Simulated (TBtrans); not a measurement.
# Nine atomic layers of AlAs(001), As-terminated, between Au(100) leads: one junction, two ways to compute it

The conductance of nine atomic layers of AlAs(001), As-terminated, between Au(100) leads, counted for one cell of the surface net, at zero bias, for electrons of each energy, on one geometry (PBE, SIESTA), by DZP basis; SZP basis. SZ, SZP and DZP are atomic-orbital bases of growing size. To fit on one net, parts of the stack are strained in the plane by up to 2.9 %. Spin–orbit coupling is left out. Both spins are treated alike.

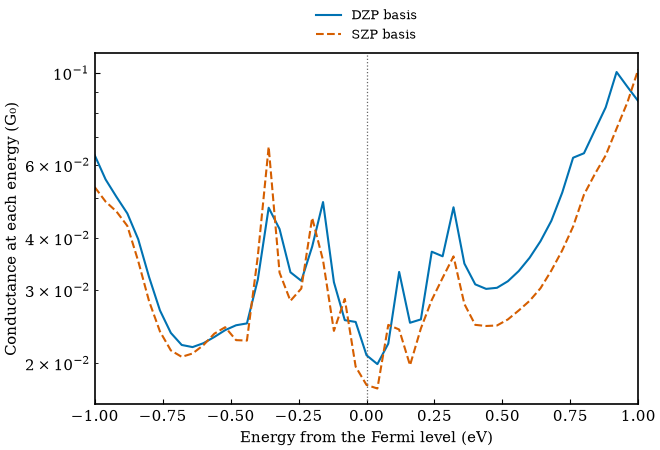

| run | conductance at the Fermi level (G₀ = 2e²/h) |
| --- | --- |
| DZP basis | 0.0209 |
| SZP basis | 0.0178 |

At the Fermi level the conductances lie within 18 % of each other. Elsewhere in the window they part by up to a factor of 1.5. Peaks and dips narrower than the step between energies can be missed or misdrawn. PBE makes the gap of a semiconductor too small, which as a rule lets too much through.

Wall times in the study that this comes from, which may hold more runs than are used here (TBtrans, transmission, PBE, Al4As5Au26, 35 atoms, k-mesh 6×6×2, transverse mesh 12×12), all on 4 MPI ranks of Arm Neoverse V1, shared host:

| basis | wall time |
| --- | --- |
| DZP | 6.2 min |
| SZP | 2.1 min |

Each time is that of one step. Some steps read the files of earlier runs, which need not all be listed here.
